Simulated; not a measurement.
**Single-point calculation, with input and output: CdH₂**

System: CdH₂ (Fm-3m, 3 atoms in the cell).
Method: independent-particle optics of r2SCAN bands, plane waves, PAW, no spin polarisation.

The structure was built on a prototype by a generator. The geometry comes from this level: r2SCAN.

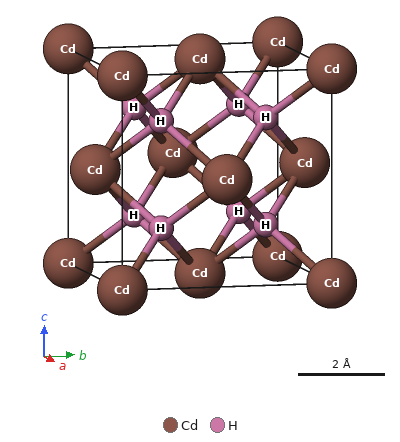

Figure 1. The structure (ball-and-stick view of the cell 4 times as large as that of the calculation, set on its symmetry axes, seen slightly off an axis). An atom can appear more than once, as a periodic image.

**Summary**

```csv
quantity,value
outcome,converged
space group (tolerance 0.01 Å),Fm-3m (225)
electrons treated,22
free energy,−8298.5247 eV
Fermi energy,9.441 eV
band gap,none (metallic)
hardware,"4 threads of Arm Neoverse V2, 24 GiB of memory available, shared host"
wall time,6.8 s (CPU time 23 s)
peak memory,0.69 GiB
```

**Notes**

The program warns: the optical spectrum is taken on partly filled bands.

**Input file**
```yaml
crystal:
  lattice:
    - [0.0, 2.5271675656, 2.5271675656]
    - [2.5271675656, 0.0, 2.5271675656]
    - [2.5271675656, 2.5271675656, 0.0]
  atoms:
    - { symbol: Cd, position: [0.0, 0.0, 0.0] }
    - { symbol: H, position: [0.25, 0.25, 0.25] }
    - { symbol: H, position: [0.75, 0.75, 0.75] }
kpoints:
  mp_grid: { grid: [6, 6, 6] }
hamiltonian:
  xc: r2scan
scf:
  occupations: { method: fermi_dirac, width: 0.02 }
output:
  optics:
    e_range: [0, 12]
    de: 0.05
    sigma: 0.1
    bands: { spectra_wanted_up_to: 12 }
  write_density: true
  write_potential: true
  elf: true
  volumetric_format: npy
```

Launched with:
```bash
dft run input.yaml --threads 4 --pin off --max-ram 3686MiB --backend cpu --events-out ev --progress --plain --runs-dir out
```

**What the program printed**
```
Engine: dft, aarch64-unknown-linux-gnu
Pseudopotentials: kind: paw
Pseudopotential: Cd, paw, valence charge 20, recommended cutoff 500 eV (meta_gga), Cd.paw
Pseudopotential: H, paw, valence charge 1, recommended cutoff 500 eV (meta_gga), H.paw
Functional definition: r2SCAN
  parameter k0 = 0.174
  parameter k1 = 0.065
  parameter a1 = 4.9479
  exchange = r2scan_x(k0 = k0, k1 = k1, a1 = a1)
  correlation = r2scan_c
Crystal: 3 atoms, lattice volume = 32.280 Å³
Basis set: ecut = 500 eV, 869 PW (Γ), exchange–correlation on 108×108×108 points (64 copies of the dense FFT grid, shifted against one another)
Bands: 15, of which v1, the nominal top of the filled ones, is band 11 counted from 1 (10 counted from 0)
Symmetry: 48 space group operations
Space group: Fm-3m (ITA 225), of the structure as read, at distance tolerance 3.2e-5 Å
k-points: 16 of 216
Non-local potential: Cd, projectors of the file, l = 0: 3, l = 1: 2, l = 2: 2, l = 3: 1
Non-local potential: H, projectors of the file, l = 0: 2, l = 1: 1
PAW form: soft (Blöchl's): semilocal exchange-correlation on the pseudo side does not see the compensation charge
PAW frozen core: Cd, regenerated for the run's functional (the file was generated under x = pbe(κ = 0.804, μ = 0.2195149727645171), c = pbe(β = 0.06672455060314922))
PAW one-centre angular grid: Cd, 590 points (default); XC on 160 Gauss nodes
PAW one-centre angular grid: H, 302 points (default); XC on 160 Gauss nodes
Initial density: superposition of atomic densities (neutral atoms: chi_scale 0, normalization atom), corrected by the library's trained network
Initial wavefunctions: pseudopotential atomic-orbital guess
Functional: x = r2scan, c = r2scan; τ floored in thin density (d = 2e-4 eV/Å³)
SCF iter   1: F=—  HF=-8298.509621 eV  |F-HF|=—  |Δ(HF+E_count)|=         —  Δρ=8.24e-3  dr2=1.24e-2  dr2_τ=1.42e-2  ethr=1.77e-3  ⟨swp⟩=5.1  Hψ=1185  notcnv=0
preconditioner: auto → LDOS  [metal: Δε(μ)=0.033 eV  Ē_g=14.243 eV  σ=0.020 eV  W_gap=0.35  n_scr=14 (ndim 8)  ℏωp=24.5 eV  f_vac=0.043  D(μ)=1.41/eV (n_scr^D=14)  β→1.0]
SCF iter   2: F=—  HF=-8298.524905 eV  |F-HF|=—  |Δ(HF+E_count)|=   1.53e-2  Δρ=3.93e-3  dr2=3.89e-3  dr2_τ=1.06e-4  ethr=5.64e-5  ⟨swp⟩=3.9  Hψ=636  notcnv=0
SCF iter   3: F=—  HF=-8298.524785 eV  |F-HF|=—  |Δ(HF+E_count)|=   1.21e-4  Δρ=2.02e-3  dr2=1.00e-3  dr2_τ=3.14e-5  ethr=1.77e-5  ⟨swp⟩=2.4  Hψ=403  notcnv=0
SCF iter   4: F=—  HF=-8298.524790 eV  |F-HF|=—  |Δ(HF+E_count)|=   4.88e-6  Δρ=1.04e-3  dr2=2.33e-4  dr2_τ=6.43e-6  ethr=4.55e-6  ⟨swp⟩=2.9  Hψ=459  notcnv=0
SCF iter   5: F=—  HF=-8298.524727 eV  |F-HF|=—  |Δ(HF+E_count)|=   6.22e-5  Δρ=8.62e-5  dr2=1.37e-6  dr2_τ=4.88e-8  ethr=1.06e-6  ⟨swp⟩=2.3  Hψ=397  notcnv=0
SCF iter   6: F=—  HF=-8298.524725 eV  |F-HF|=—  |Δ(HF+E_count)|=   2.38e-6  Δρ=1.65e-5  dr2=6.50e-8  dr2_τ=2.03e-9  ethr=6.24e-9  ⟨swp⟩=2.0  Hψ=352  notcnv=0
SCF iter   7: F=—  HF=-8298.524725 eV  |F-HF|=—  |Δ(HF+E_count)|=   3.06e-8  Δρ=1.00e-6  dr2=1.61e-10  dr2_τ=2.06e-11  ethr=2.96e-10  ⟨swp⟩=2.1  Hψ=343  notcnv=0
SCF iter   8: F=-8298.524725 eV  HF=-8298.524725 eV  |F-HF|=1.82e-12  |Δ(HF+E_count)|=  2.98e-10  Δρ=1.42e-7  dr2=4.20e-12  dr2_τ=1.02e-13  ethr=1.00e-12  ⟨swp⟩=3.0  Hψ=580  notcnv=0
SCF 1 converged in 8 iterations: F = -8298.524725 eV  dr2 = 4.20e-12
  greatest PAW one-centre occupation: 1.002 electrons in one spin orbital (limit 2), on the Cd atom at site 0 (counted from 0), in its partial waves of l = 1
```

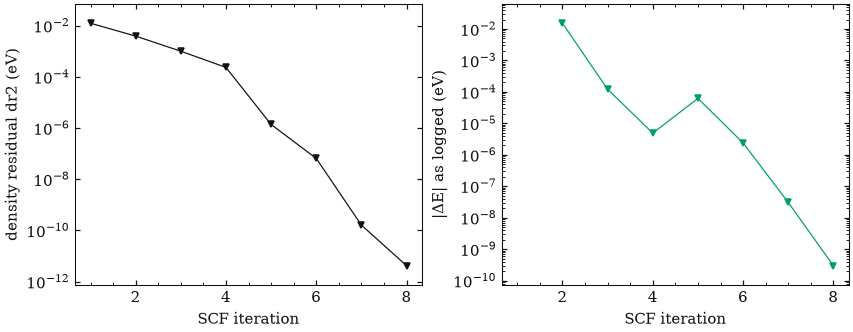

Figure 2. Convergence of the self-consistent field: density residual dr2 and size of the energy change against the SCF iteration. The residual falls at every step.

```
NSCF: frozen V_eff on 16 k-points
Optics k sum: 0 of 16 k-points
Optics k sum: 1 of 16 k-points
Optics k sum: 2 of 16 k-points
Optics k sum: 3 of 16 k-points
Optics k sum: 4 of 16 k-points
Optics k sum: 5 of 16 k-points
Optics k sum: 6 of 16 k-points
Optics k sum: 7 of 16 k-points
Optics k sum: 8 of 16 k-points
Optics k sum: 9 of 16 k-points
Optics k sum: 10 of 16 k-points
Optics k sum: 11 of 16 k-points
Optics k sum: 12 of 16 k-points
Optics k sum: 13 of 16 k-points
Optics k sum: 14 of 16 k-points
Optics k sum: 15 of 16 k-points
Optics k sum: 16 of 16 k-points
Optics k sum: 0 of 16 k-points
Optics k sum: 1 of 16 k-points
Optics k sum: 2 of 16 k-points
Optics k sum: 3 of 16 k-points
Optics k sum: 4 of 16 k-points
Optics k sum: 5 of 16 k-points
Optics k sum: 6 of 16 k-points
Optics k sum: 7 of 16 k-points
Optics k sum: 8 of 16 k-points
Optics k sum: 9 of 16 k-points
Optics k sum: 10 of 16 k-points
Optics k sum: 11 of 16 k-points
Optics k sum: 12 of 16 k-points
Optics k sum: 13 of 16 k-points
Optics k sum: 14 of 16 k-points
Optics k sum: 15 of 16 k-points
Optics k sum: 16 of 16 k-points
Optics k sum: 0 of 16 k-points
Optics k sum: 1 of 16 k-points
Optics k sum: 2 of 16 k-points
Optics k sum: 3 of 16 k-points
Optics k sum: 4 of 16 k-points
Optics k sum: 5 of 16 k-points
Optics k sum: 6 of 16 k-points
Optics k sum: 7 of 16 k-points
Optics k sum: 8 of 16 k-points
Optics k sum: 9 of 16 k-points
Optics k sum: 10 of 16 k-points
Optics k sum: 11 of 16 k-points
Optics k sum: 12 of 16 k-points
Optics k sum: 13 of 16 k-points
Optics k sum: 14 of 16 k-points
Optics k sum: 15 of 16 k-points
Optics k sum: 16 of 16 k-points
Optics k sum: 0 of 16 k-points
Optics k sum: 1 of 16 k-points
Optics k sum: 2 of 16 k-points
Optics k sum: 3 of 16 k-points
Optics k sum: 4 of 16 k-points
Optics k sum: 5 of 16 k-points
Optics k sum: 6 of 16 k-points
Optics k sum: 7 of 16 k-points
Optics k sum: 8 of 16 k-points
Optics k sum: 9 of 16 k-points
Optics k sum: 10 of 16 k-points
Optics k sum: 11 of 16 k-points
Optics k sum: 12 of 16 k-points
Optics k sum: 13 of 16 k-points
Optics k sum: 14 of 16 k-points
Optics k sum: 15 of 16 k-points
Optics k sum: 16 of 16 k-points
Optics k sum: 0 of 16 k-points
Optics k sum: 1 of 16 k-points
Optics k sum: 2 of 16 k-points
Optics k sum: 3 of 16 k-points
Optics k sum: 4 of 16 k-points
Optics k sum: 5 of 16 k-points
Optics k sum: 6 of 16 k-points
Optics k sum: 7 of 16 k-points
Optics k sum: 8 of 16 k-points
Optics k sum: 9 of 16 k-points
Optics k sum: 10 of 16 k-points
Optics k sum: 11 of 16 k-points
Optics k sum: 12 of 16 k-points
Optics k sum: 13 of 16 k-points
Optics k sum: 14 of 16 k-points
Optics k sum: 15 of 16 k-points
Optics k sum: 16 of 16 k-points
output.optics: what the bands over the 23 summed would add to eps1, eps2 and the energy-loss function is held between a lower and an upper bound (8 Lanczos steps). eps1, eps2 and their loss function (loss_summed_bands) are given on every row as the summed bands alone make them. Along an axis, on a row where the two bounds hold the loss function to about 1 % of the greater of itself and 0.5 % of |1/eps|, its cell (loss_completed) is given, with the completed eps1 and eps2 that it is formed of (a cell that is left empty reads nan in the table and null in the record). The two bounds hold it so along every axis on all 240 rows up to 12.000 eV. The run works to bound the rows up to 12.000 eV and no higher ones: a peak of the loss function over that energy may be left empty with no warning. To have the run work for it, set output.optics.bands.spectra_wanted_up_to to a higher energy. perfect_screening_sum, loss_f_sum_n_eff and, beside carriers, perfect_screening_limit are those of loss_summed_bands: over the bounded function the two sums would run over rows that are not all bounded, and lack what the bands left out lay past the top of the energy grid. Bounded is said of the bands left out alone, which are those that the basis at basis.ecutwfc holds: it says nothing of that cutoff, of the k-point mesh, of what the sum inside its cells errs by (eps2_relative_error), of the factors of all_electron_strengths, nor of how far the SCF is converged. The bands left out are taken at the k-points, and what their mean over the points' cells stands off that by is in neither bound: the run's estimate of it, which the test of a row counts in, is 0.15 % of |eps| at the most among the values given; where the mean stood off by over 0.5 % the points' spread read 0.1 to 3 times that
SCF converged after 8 iterations
Free energy (F): -8298.524725 eV
Harris-Foulkes:  -8298.524725 eV  (|F-HF|=1.82e-12)
Internal energy: -8298.523057 eV  (E = F + TS)
E sigma→0 (E₀):  -8298.523891 eV
Entropy (-TS):   -0.001668 eV (-0.556 meV/atom)
Fermi energy:    9.440788 eV
--- Per-component energies (eV) ---
  E_band       = -504.427742
  E_kinetic    = 531.763803
  E_local      = -3449.582224  (includes V_loc(G=0)·N_el)
  E_nonlocal   = 38.115139
  E_hartree    = 1595.222123
  E_xc         = -185.771432
  E_vxc        = -269.825141  (∫ρ·V_xc dr)
  E_paw        = -4107.724232  (= ΣΔE_a)
  E_vpaw       = -563.495347  (= ΣTr[D̂ρ^β])
  E_aug_tail   = -0.000847  (compensation charges beyond the density's cutoff)
  E_vtau       = 18.152641  (kinetic-family band-sum trace: ∫τ·v_τ [+ j·A + Jᵃ·Aᵃ] dr)
  E_ewald      = -2719.980617
  E_core_change = -0.564771  (= ΣΔE_core)
  E_smearing   = -0.001668  (= −TS)
  E_closure    = 0.000000  (closes the sum)
  Σ components = -8298.524725   (vs F -8298.524725, Δ=0.00e0)
--- Band table (eV; the first three rows and the last of 16) ---
  k-point 0: bands = ["-96.0763", "-56.2364", "-56.2364", "-56.2364", "-0.4368", "0.3279", "0.3279", "0.3279", "0.5862", "0.5862", "9.6079", "20.6851", "20.7436", "20.7436", "20.7436"]
  k-point 1: bands = ["-96.0762", "-56.2378", "-56.2366", "-56.2366", "-0.0897", "0.3716", "0.3736", "0.3736", "0.5864", "0.5864", "9.4127", "16.8965", "19.0148", "19.5156", "19.5156"]
  k-point 2: bands = ["-96.0760", "-56.2407", "-56.2371", "-56.2371", "-0.2783", "0.3856", "0.3856", "0.6719", "0.6719", "1.8992", "7.6431", "15.0287", "16.9542", "18.4187", "18.4187"]
  k-point 15: bands = ["-96.0758", "-56.2412", "-56.2395", "-56.2387", "-0.2425", "0.2927", "0.3177", "0.6643", "0.7726", "5.0384", "7.4506", "9.2641", "12.3758", "16.8639", "21.0833"]
```

**File rho_z.tsv**
```
# z_ang	rho[e/angstrom^3]
# format = dft-planar-average/11
# lattice	0.000000000	2.527167566	2.527167566
# lattice	2.527167566	0.000000000	2.527167566
# lattice	2.527167566	2.527167566	0.000000000
# sites	3
# site	48	0.000000000	0.000000000	0.000000000
# site	1	1.263583783	1.263583783	1.263583783
# site	1	3.790751348	3.790751348	3.790751348
0.000000	1.926160e0
0.132369	1.842144e0
0.264737	1.614003e0
0.397106	1.302412e0
0.529475	9.787546e-1
0.661843	6.994827e-1
0.794212	4.909232e-1
0.926581	3.493685e-1
1.058950	2.566882e-1
1.191318	1.960909e-1
1.323687	1.561956e-1
1.456056	1.301603e-1
1.588424	1.144364e-1
1.720793	1.070350e-1
1.853162	1.070350e-1
1.985530	1.144364e-1
2.117899	1.301603e-1
2.250268	1.561956e-1
2.382636	1.960909e-1
2.515005	2.566882e-1
2.647374	3.493685e-1
2.779743	4.909232e-1
2.912111	6.994827e-1
3.044480	9.787546e-1
3.176849	1.302412e0
3.309217	1.614003e0
3.441586	1.842144e0
```

**File v_z.tsv**
```
# z_ang	v_es[eV]	v_tot[eV]
# format = dft-planar-average/11
# xc	r2scan
# density_cutoff_ev	2000
# datasets	Cd=:simpson_from_first_knot:soft:shift=0	H=:simpson_from_first_knot:soft
# lattice	0.000000000	2.527167566	2.527167566
# lattice	2.527167566	0.000000000	2.527167566
# lattice	2.527167566	2.527167566	0.000000000
# sites	3
# site	48	0.000000000	0.000000000	0.000000000
# site	1	1.263583783	1.263583783	1.263583783
# site	1	3.790751348	3.790751348	3.790751348
0.000000	2.705560e0	-1.061114e1
0.132369	2.797783e0	-1.045718e1
0.264737	3.081289e0	-9.975199e0
0.397106	3.446731e0	-9.221246e0
0.529475	3.719340e0	-8.447739e0
0.661843	4.053244e0	-7.584021e0
0.794212	4.647415e0	-6.343834e0
0.926581	5.668373e0	-4.612633e0
1.058950	7.126113e0	-2.428516e0
1.191318	8.684216e0	-1.808544e-1
1.323687	1.003434e1	1.634980e0
1.456056	1.089898e1	2.881649e0
1.588424	1.134963e1	3.709876e0
1.720793	1.157506e1	4.088016e0
1.853162	1.157506e1	4.088016e0
1.985530	1.134963e1	3.709876e0
2.117899	1.089898e1	2.881649e0
2.250268	1.003434e1	1.634980e0
2.382636	8.684216e0	-1.808544e-1
2.515005	7.126113e0	-2.428516e0
2.647374	5.668373e0	-4.612633e0
2.779743	4.647415e0	-6.343834e0
2.912111	4.053244e0	-7.584021e0
3.044480	3.719340e0	-8.447739e0
3.176849	3.446731e0	-9.221246e0
3.309217	3.081289e0	-9.975199e0
3.441586	2.797783e0	-1.045718e1
```
